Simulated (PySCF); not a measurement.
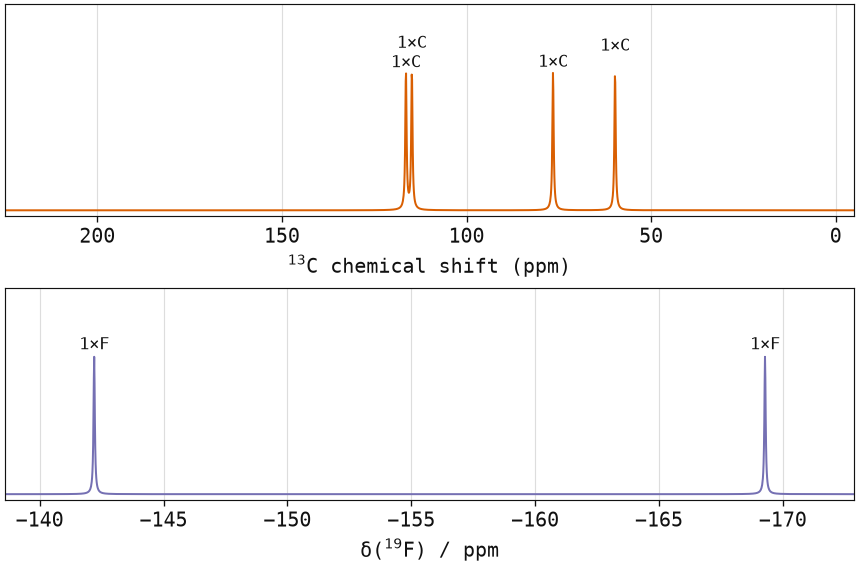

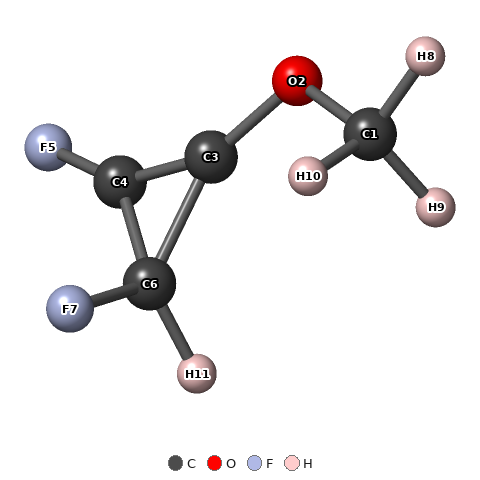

Spectrum and numbered structure of C₄H₄F₂O, SMILES COC1=C(F)[C@@H]1F. GIAO shifts, PBE0/pcSseg-1 (IEF-PCM acetone) with PySCF 2.14.0, at a PBE0-D3(BJ)/def2-SVP geometry (no frequency check), against TMS for ¹³C and CFCl₃ for ¹⁹F computed at the same level (¹⁹F: this reference is a hard case for the method, so all values can be off together by tens of ppm, and differences between signals are safer). fully decoupled, line heights follow the number of nuclei, widths are arbitrary (no quadrupolar broadening); values of one conformer, averaged over methyl-type rotors and exact or near symmetry; other conformers aren't averaged in.

**Assign the ¹³C signals to the numbered atoms.**

| δ (ppm) | nuclei | atoms |
| --- | --- | --- |
| 116.4 | 1 | C4 |
| 114.8 | 1 | C3 |
| 76.6 | 1 | C6 |
| 59.8 | 1 | C1 |

The order of signals that lie close, as those under 2 ppm apart, is within the error of the method.

**Assign the ¹⁹F signals to the numbered atoms.**

```tsv
δ (ppm)	nuclei	atoms
−142.2	1	F7
−169.3	1	F5
```

Timing: the PBE0/pcSseg-1 NMR shielding run behind this (11 atoms in its input) took 22 s of wall time on one thread of Arm Neoverse N1, with a peak memory of 0.74 GiB. The host was shared, so the time is rough.
